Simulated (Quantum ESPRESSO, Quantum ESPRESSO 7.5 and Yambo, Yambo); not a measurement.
# Excitons of WS2 (2H monolayer) on ever denser meshes

Aim: follow the lowest exciton of WS2 (2H monolayer) as the mesh is refined.

Main program and level: Quantum ESPRESSO 7.5 and Yambo 5.3.0; PBE and many-body steps on it, plane waves.

### Step 1. Starting point

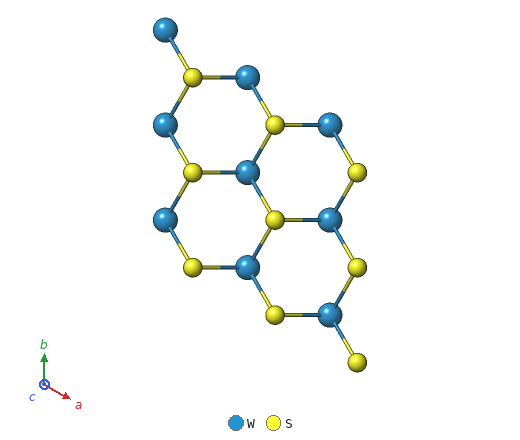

The starting structure, seen from above (tungsten blue, sulfur yellow). 3×3×1 cells are drawn.

The cell holds 3 atoms: 1 W and 2 S. Its edges and angles: a = 3.187 Å, b = 3.187 Å, c = 16.000 Å, α = 90.0°, β = 90.0°, γ = 120.0°. Vacuum lies along c.

The structure was relaxed with PBE. The runs that relaxed it are not among those shown. Spin-orbit coupling is left out unless a step names it.

### Step 2. Empty states on the mesh, 6×6×1 mesh, 79 bands

This step: Quantum ESPRESSO 7.5; DFT, PBE, plane waves, norm-conserving pseudopotentials.

The sums over transitions need many empty states on a uniform mesh; this step solves for them.

pw.in

```
&control
  calculation = 'nscf'
  prefix = 'x'
  outdir = 'o'
  pseudo_dir = 'pseudo'
/
&system
  ibrav = 0
  nat = 3
  ntyp = 2
  ecutwfc = 62.0
  nbnd = 79
  force_symmorphic = .true.
/
&electrons
  conv_thr = 1e-9
  electron_maxstep = 80
  diago_full_acc = .true.
  diago_thr_init = 5e-6
/
ATOMIC_SPECIES
  W 183.84 W.upf
  S 32.06 S.upf
CELL_PARAMETERS angstrom
  3.1869316500 0.0000000000 0.0000000000
  -1.5934658250 2.7599637690 0.0000000000
  0.0000000000 0.0000000000 16.0000000000
ATOMIC_POSITIONS crystal
  W 0.3333333333 0.6666666667 0.5000000000
  S 0.6666666667 0.3333333333 0.5982131500
  S 0.6666666667 0.3333333333 0.4017868500
K_POINTS automatic
  6 6 1 0 0 0
```

Launch:

```
> OMP_NUM_THREADS=1 mpirun -n 4 pw.x -nk 4 -in pw.in > pw.out
```

The program printed:

```text
Program PWSCF v.7.5 starts

     This program is part of the open-source Quantum ESPRESSO suite
     for quantum simulation of materials; please cite
         "P. Giannozzi et al., J. Phys.:Condens. Matter 21 395502 (2009);
         "P. Giannozzi et al., J. Phys.:Condens. Matter 29 465901 (2017);
         "P. Giannozzi et al., J. Chem. Phys. 152 154105 (2020);
     in publications or presentations arising from this work. More details at

     Atomic positions and unit cell read from directory:
     o/x.save/

     Message from routine setup:
[...]
26.1369  26.8727  26.9562  27.3946  27.6444  28.2501  28.9000  29.1070
    29.1360  29.5863  30.2448  30.9120  31.0944  31.1392  32.2435  32.4466
    32.4602  33.7400  33.8348  34.3653  34.4178  34.4609  34.8932

          k = 0.0000-0.5774 0.0000 (  7782 PWs)   bands (ev):

     [... further k-points ...]

     highest occupied, lowest unoccupied level (ev):     0.6479    2.4591

     XML data file, pseudopotentials, collected wavefunctions

=------------------------------------------------------------------------------=
   JOB DONE.
=------------------------------------------------------------------------------=
```

Elapsed: 10 s, on 4 MPI ranks of Arm Neoverse V2, shared host; peak memory 0.47 GiB; 41 s of CPU time.

This step gave:

- gap: 1.811 eV
- k of the valence top: 0.3333, 0.3333, 0
- k of the conduction bottom: 0.3333, 0.3333, 0
- least direct gap: 1.811 eV
- k points computed: 7
- lowest point of the top converged band, above the valence top: 32.10 eV

On this mesh the gap is 1.811 eV.

The density comes from a self-consistent run that is not shown.

### Step 3. Conversion and set-up

This step: Yambo 5.3.0; conversion and set-up on PBE, plane waves, norm-conserving pseudopotentials.

The states are converted to the many-body program's format and the q mesh is built.

Launch:

```
> (cd o/x.save; p2y > p2y.log; mv SAVE ../..); yambo > setup.log
```

The program printed:

```text
 Yambo, version 5.3.0

 [02] CORE Variables Setup
 =========================

  [02.01] Unit cells
  ==================

  Cell kind             :  HCP
  Atoms in the cell     :  W  S
  number of W  atoms    :  1
  number of S  atoms    :  2

  List of atomic masses
  Mass of W     :  183.8400
  Mass of S     :  32.06000

  List of atomic coordinates    : [cc]
  W1       : -0.30112E-09   3.4771       15.118      order 1
  S1       :   3.01121   1.73853  18.08734  order 2
  S2       :   3.01121   1.73853  12.14827  order 3

[...]
BZ  Q-points                                      :   36

 K/Q-points units:
 rlu = crystal or reduced units; cc = cartesian coordinates; iku = interal k-units

 Q [1]          [rlu]:  0.000000  0.000000  0.000000
 Q [2]          [rlu]: -0.36896E-17  0.16667       0.0000
 Q [3]          [rlu]: -0.73792E-17  0.33333       0.0000
 Q [4]          [rlu]:  0.11069E-16 -0.50000       0.0000
 Q [5]          [rlu]:  0.166667  0.166667  0.000000
 Q [6]          [rlu]:  0.166667  0.333333  0.000000
 Q [7]          [rlu]:  0.333333  0.333333  0.000000

  [03.01] X indexes
  =================

   [03.01.01] Sigma indexes
   ========================

 [06] Game Over & Game summary
```

Hardware: 1 MPI rank.

### Step 4. Screening and self-energy, 6×6×1 mesh, 79 bands, screening to 108.8 eV

G0W0 replaces the xc potential by the self-energy, built once from these orbitals. Only a window of levels is corrected, while the sums run over the empty bands that the input names.

This step: G0W0 on PBE, plane waves, norm-conserving pseudopotentials.

gw1.in

```
HF_and_locXC
gw0
dyson
ppa
em1d
rim_cut
rim_w
RandQpts= 3000000
RandGvec= 100 RL
CUTGeo= "slab z"
RandGvecW= 9 RL
EXXRLvcs= 62 Ry
VXCRLvcs= 248 Ry
Chimod= "HARTREE"
% BndsRnXp
 1 | 79 |
%
NGsBlkXp= 8 Ry
% LongDrXp
 1 | 1 | 0 |
%
% GbndRnge
 1 | 79 |
%
DysSolver= "n"
ExtendOut
PPAPntXp= 27.21138 eV
% QPkrange
 7 | 7 | 12 | 15 |
 1 | 1 | 12 | 15 |
%
```

Launch:

```
> OMP_NUM_THREADS=2 mpirun -n 2 yambo -F gw1.in -J gw1 -C gw1 > gw1.log
```

The program printed:

```text
 Yambo, version 5.3.0

 [02] CORE Variables Setup
 =========================

  [... cell, symmetries and grids as in the set-up ...]

  [02.05] Energies & Occupations
  ==============================

  [X] === General ===
  [X] Electronic Temperature                        :  0.000000  0.000000 [eV K]
  [X] Bosonic    Temperature                        :  0.000000  0.000000 [eV K]
  [X] Finite Temperature mode                       : no
  [X] El. density                                   :  0.18475E+24 [cm-3]
[...]
QP @ state[ 1 ] b range                          :  12  15
  QP @ state[ 2 ] K range                          :   7   7
  QP @ state[ 2 ] b range                          :  12  15
  GF energies kind                                 : Perdew, Burke & Ernzerhof(X)+Perdew, Burke & Ernzerhof(C)
  GF WF`s kind                                     : Perdew, Burke & Ernzerhof(X)+Perdew, Burke & Ernzerhof(C)
  Xs energies kind                                 : Perdew, Burke & Ernzerhof(X)+Perdew, Burke & Ernzerhof(C)
  Xs WF`s kind                                     : Perdew, Burke & Ernzerhof(X)+Perdew, Burke & Ernzerhof(C)

 [14] Game Over & Game summary
```

Numbers from this step:

* G0W0 gap on the points computed: 2.857 eV
* starting gap on the mesh: 1.811 eV
* k of the valence top: 0.3333, 0.3333, 0
* k of the conduction bottom: 0.3333, 0.3333, 0
* least direct G0W0 gap on the computed points: 2.857 eV

The gap on the mesh goes from 1.81 eV to 2.86 eV, a correction of +1.05 eV.

The gap opens by 1.046 eV; the next steps shift the empty bands rigidly by 1.046 eV. The exciton steps add spin-orbit coupling, which this shift does not hold.

### Step 5. Empty states on the mesh, 6×6×1 mesh, 58 bands

This step: Quantum ESPRESSO 7.5; DFT, PBE with spin-orbit coupling, plane waves, norm-conserving pseudopotentials.

Changes to pw.in since step 2:

```diff
@@ -11,4 +11,6 @@
   ecutwfc = 62.0
-  nbnd = 79
+  nbnd = 58
   force_symmorphic = .true.
+  noncolin = .true.
+  lspinorb = .true.
 /
```

Launch:

```
> OMP_NUM_THREADS=1 mpirun -n 4 pw.x -nk 4 -in pw.in > pw.out
```

The program printed:

```text
[banner, memory and clock lines left out]
Program PWSCF v.7.5 starts

     Atomic positions and unit cell read from directory:
     o/x.save/

     Message from routine setup:
     using ibrav=0 with symmetry is DISCOURAGED, use correct ibrav instead

     G-vector sticks info

     bravais-lattice index     =            0
     lattice parameter (alat)  =       6.0224  a.u.
     unit-cell volume          =     949.7137 (a.u.)^3
     number of atoms/cell      =            3
     number of atomic types    =            2
     number of electrons       =        26.00
[...]
13.3558  13.3558

          k = 0.0000 0.1925 0.0000 (  7875 PWs)   bands (ev):

[...]
13.4417  13.4417

          k = 0.0000 0.3849 0.0000 (  7849 PWs)   bands (ev):

[...]
8.9777   8.9777   9.1320   9.1320  10.5168  10.5168  11.0270  11.0270
    12.0980  12.0980  12.3062  12.3062  12.6614  12.6614  13.0674  13.0674
    14.6263  14.6274

          k = 0.0000-0.5774 0.0000 (  7782 PWs)   bands (ev):

     [... further k-points ...]

     highest occupied, lowest unoccupied level (ev):     0.8718    2.4273

     XML data file, pseudopotentials, collected wavefunctions
```

The job ended after 16 s (4 MPI ranks; peak memory 0.65 GiB; 62 s of CPU time).

This step gave:

```yaml
gap: 1.555 eV
k_of_the_valence_top: 0.3333, 0.3333, 0
k_of_the_conduction_bottom: 0.3333, 0.3333, 0
least_direct_gap: 1.555 eV
k_points_computed: 7
lowest_point_of_the_top_converged_band_above_the_valence_top: 12.11 eV
```

On this mesh the gap is 1.555 eV.

The density comes from a self-consistent run that is not shown, made with spin-orbit coupling and fully relativistic files.

### Step 6. Conversion and set-up

This step: Yambo 5.3.0; conversion and set-up on PBE with spin-orbit coupling, plane waves, norm-conserving pseudopotentials.

Launch:

```
> (cd o/x.save; p2y > p2y.log; mv SAVE ../..); yambo > setup.log
```

The program printed:

```text
 Yambo, version 5.3.0

 [02] CORE Variables Setup
 =========================

  [02.01] Unit cells
  ==================

  Cell kind             :  HCP
  Atoms in the cell     :  W  S
  number of W  atoms    :  1
  number of S  atoms    :  2

  List of atomic masses
  Mass of W     :  183.8400
  Mass of S     :  32.06000

  List of atomic coordinates    : [cc]
  W1       : -0.30112E-09   3.4771       15.118      order 1
  S1       :   3.01121   1.73853  18.08734  order 2
  S2       :   3.01121   1.73853  12.14827  order 3

[...]
BZ  Q-points                                      :   36

 K/Q-points units:
 rlu = crystal or reduced units; cc = cartesian coordinates; iku = interal k-units

 Q [1]          [rlu]:  0.000000  0.000000  0.000000
 Q [2]          [rlu]: -0.36896E-17  0.16667       0.0000
 Q [3]          [rlu]: -0.73792E-17  0.33333       0.0000
 Q [4]          [rlu]:  0.11069E-16 -0.50000       0.0000
 Q [5]          [rlu]:  0.166667  0.166667  0.000000
 Q [6]          [rlu]:  0.166667  0.333333  0.000000
 Q [7]          [rlu]:  0.333333  0.333333  0.000000

  [03.01] X indexes
  =================

   [03.01.01] Sigma indexes
   ========================

 [06] Game Over & Game summary
```

[end of part 1 of 4]

[Paths, hosts, dates, memory and timing lines, banners, echoed tables and standing remarks are left out of the program output.]

[Logs are printed without paths, hosts, clocks, repeated set-up lines and the standing remarks that a program may print on its own settings, such as how far it seeks lower states.]

[Runs of the session that timed out or met a known fault of the program may be left out.]

[Hosts, paths, dates, database ids (printed as entryN), source tags and the programs' standing remarks are cut or masked in the printed files.]
